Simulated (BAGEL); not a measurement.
**C2H3BF (SMILES [H]/[C]=C\BF): UHF/aug-cc-pVDZ (density fitting with qzvpp-jkfit)**

Aim: the vertical ionisation energy of C2H3BF at UHF/aug-cc-pVDZ (density fitting with qzvpp-jkfit), from 2 runs. 

The calculation is run with BAGEL 1.2.2.

1 further run of the same task is left out (set aside as unsound or not needed).

### Step 1. Starting point

The species is C2H3BF (7 atoms), meant as a doublet with charge 0. SMILES: `[H]/[C]=C\BF`. The shape is that of a GFN2-xTB optimisation.

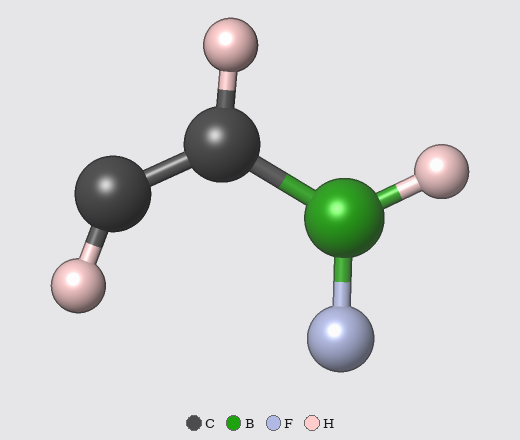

The structure, seen from a chosen angle (carbon dark grey, boron green, fluorine light blue, hydrogen pink).

### Step 2. The energy at UHF/aug-cc-pVDZ (density fitting with qzvpp-jkfit)

File calc.json:

```json
{ "bagel" : [

{
  "title" : "molecule",
  "basis" : "aug-cc-pvdz.json",
  "df_basis" : "qzvpp-jkfit",
  "angstrom" : true,
  "geometry" : [
    { "atom" : "C", "xyz" : [   -1.058670,    1.087830,   -0.170310 ] },
    { "atom" : "C", "xyz" : [   -0.022110,    0.555310,    0.414520 ] },
    { "atom" : "B", "xyz" : [    0.633300,   -0.796470,   -0.011420 ] },
    { "atom" : "F", "xyz" : [    0.123450,   -1.476110,   -1.015100 ] },
    { "atom" : "H", "xyz" : [   -1.686760,    0.812830,   -0.990720 ] },
    { "atom" : "H", "xyz" : [    0.435300,    1.069120,    1.254490 ] },
    { "atom" : "H", "xyz" : [    1.575490,   -1.252500,    0.518530 ] }
  ]
},
{
  "title" : "uhf",
  "nopen" : 1
},
{
  "title" : "print",
  "file" : "orbitals.molden",
  "orbitals" : true
}

]}
```

The basis set aug-cc-pVDZ is read from a file made from the Basis Set Exchange's data (not shown).

Launch:

```
$ BAGEL_NUM_THREADS=1 BAGEL calc.json > calc.out
```

What it wrote:

```text
* using 1 threads per process

  ===============================================================
  ===============================================================

  *** Geometry ***

  { "atom" : "C", "xyz" : [     -2.000596,      2.055701,     -0.321839 ] },
  { "atom" : "C", "xyz" : [     -0.041782,      1.049384,      0.783329 ] },
  { "atom" : "B", "xyz" : [      1.196764,     -1.505110,     -0.021581 ] },
  { "atom" : "F", "xyz" : [      0.233287,     -2.789444,     -1.918261 ] },
  { "atom" : "H", "xyz" : [     -3.187514,      1.536026,     -1.872189 ] },
  { "atom" : "H", "xyz" : [      0.822598,      2.020344,      2.370643 ] },
  { "atom" : "H", "xyz" : [      2.977245,     -2.366882,      0.979880 ] },

  Number of auxiliary basis functions:      356

  Since a DF basis is specified, we compute 2- and 3-index integrals:
    o Being stored without compression. Storage requirement is 0.040 GB

  Number of basis functions:      119
  Number of electrons      :       29

    * METHOD: MOLECULE                             0.16

  *** Open-shell HF ***

  === Nuclear Repulsion ===
    91.4713090683

      * DIIS with orbital gradients will be used.

  === UHF iteration (aug-cc-pvdz.json) ===
      0       -201.26438439          0.03778223           0.10
      1       -201.50339920          0.02237965           0.11
      2       -201.56653756          0.01121067           0.11
      3       -201.59595915          0.00202263           0.11
      4       -201.59782080          0.00083590           0.11
      5       -201.59856871          0.00035957           0.11
      6       -201.59921034          0.00016433           0.11
      7       -201.59957428          0.00009404           0.11
      8       -201.59995047          0.00007446           0.11
      9       -201.60039954          0.00006912           0.11
     10       -201.60071403          0.00006540           0.11
     11       -201.60114329          0.00006237           0.11
     12       -201.60143336          0.00005376           0.11
     13       -201.60144450          0.00002947           0.11
     14       -201.60143681          0.00004665           0.11
     15       -201.60147855          0.00001176           0.11
     16       -201.60147811          0.00000421           0.11
     17       -201.60147919          0.00000068           0.11
     18       -201.60147920          0.00000058           0.11
     19       -201.60147923          0.00000023           0.11
     20       -201.60147923          0.00000005           0.11
     21       -201.60147923          0.00000003           0.11
     22       -201.60147923          0.00000002           0.11
     23       -201.60147923          0.00000001           0.11
    * SCF iteration converged.

    * S^2 (UHF) is 0.9410

    * Permanent dipole moment:
           (   -0.021223,    -0.235226,    -0.199767) a.u.

    * METHOD: UHF                                  2.74

    * METHOD: PRINT                                0.02

  ===============================================================
```

Wall time 3.3 s (1 thread of Arm Neoverse V2, shared host); peak memory 0.12 GiB.

### Step 3. The singlet cation

File calc.json:

```json
{ "bagel": [

{
  "title": "molecule",
  "basis": "aug-cc-pvdz.json",
  "df_basis": "qzvpp-jkfit",
  "angstrom": true,
  "geometry": [
    { "atom": "C", "xyz": [   -1.058670,    1.087830,   -0.170310 ] },
    { "atom": "C", "xyz": [   -0.022110,    0.555310,    0.414520 ] },
    { "atom": "B", "xyz": [    0.633300,   -0.796470,   -0.011420 ] },
    { "atom": "F", "xyz": [    0.123450,   -1.476110,   -1.015100 ] },
    { "atom": "H", "xyz": [   -1.686760,    0.812830,   -0.990720 ] },
    { "atom": "H", "xyz": [    0.435300,    1.069120,    1.254490 ] },
    { "atom": "H", "xyz": [    1.575490,   -1.252500,    0.518530 ] }
  ]
},
{
  "title": "hf",
  "charge": 1
},
{
  "title": "print",
  "file": "orbitals.molden",
  "orbitals": true
}

]}
```

The basis set aug-cc-pVDZ is read from a file made from the Basis Set Exchange's data (not shown).

Launch:

```
$ BAGEL_NUM_THREADS=1 BAGEL calc.json > calc.out
```

What it wrote:

```text
* using 1 threads per process

  ===============================================================
  ===============================================================

  *** Geometry ***

  { "atom" : "C", "xyz" : [     -2.000596,      2.055701,     -0.321839 ] },
  { "atom" : "C", "xyz" : [     -0.041782,      1.049384,      0.783329 ] },
  { "atom" : "B", "xyz" : [      1.196764,     -1.505110,     -0.021581 ] },
  { "atom" : "F", "xyz" : [      0.233287,     -2.789444,     -1.918261 ] },
  { "atom" : "H", "xyz" : [     -3.187514,      1.536026,     -1.872189 ] },
  { "atom" : "H", "xyz" : [      0.822598,      2.020344,      2.370643 ] },
  { "atom" : "H", "xyz" : [      2.977245,     -2.366882,      0.979880 ] },

  Number of auxiliary basis functions:      356

  Since a DF basis is specified, we compute 2- and 3-index integrals:
    o Being stored without compression. Storage requirement is 0.040 GB

  Number of basis functions:      119
  Number of electrons      :       29

    * METHOD: MOLECULE                             0.15

  *** RHF ***

  === Nuclear Repulsion ===
    91.4713090683

      * DIIS with orbital gradients will be used.

  === RHF iteration (aug-cc-pvdz.json) ===
      0       -200.92891989          0.01992990           0.05
      1       -201.08537924          0.01626827           0.05
      2       -201.24679890          0.00295925           0.05
      3       -201.25349327          0.00140410           0.05
      4       -201.25565580          0.00072527           0.05
      5       -201.25657125          0.00036158           0.05
      6       -201.25682117          0.00011781           0.05
      7       -201.25684548          0.00002973           0.05
      8       -201.25684635          0.00001462           0.05
      9       -201.25684656          0.00000683           0.05
     10       -201.25684664          0.00000221           0.05
     11       -201.25684665          0.00000103           0.05
     12       -201.25684665          0.00000041           0.05
     13       -201.25684665          0.00000013           0.05
     14       -201.25684665          0.00000007           0.05
     15       -201.25684665          0.00000003           0.05
     16       -201.25684665          0.00000001           0.05
     17       -201.25684665          0.00000001           0.05
    * SCF iteration converged.

    * Permanent dipole moment:
           (    0.735914,    -1.915884,    -0.772447) a.u.

    * METHOD: HF                                   1.05

    * METHOD: PRINT                                0.02

  ===============================================================
```

Wall time 1.4 s (1 thread of Arm Neoverse V2, shared host); peak memory 0.12 GiB.

### Step 4. Results

Level: UHF/aug-cc-pVDZ (density fitting with qzvpp-jkfit).

| quantity | value |
| --- | --- |
| doublet C2H3BF: total energy | -201.60148 Eh |
| doublet C2H3BF: dipole moment | 0.79 D |
| doublet C2H3BF: ⟨S²⟩ | 0.941 |
| singlet cation: total energy | -201.25685 Eh |
| singlet cation: HOMO energy | -19.37 eV |
| singlet cation: LUMO energy | -7.41 eV |
| singlet cation: HOMO–LUMO gap | 11.96 eV |
| vertical ionisation energy (to the singlet cation) | 9.378 eV |

What this shows: The vertical ionisation energy comes to 9.38 eV (905 kJ/mol). Only the singlet of the ionised species was computed; a triplet could lie lower. ⟨S²⟩ (doublet C2H3BF) is 0.94 where a pure doublet has 0.75: the reference is spin-contaminated.
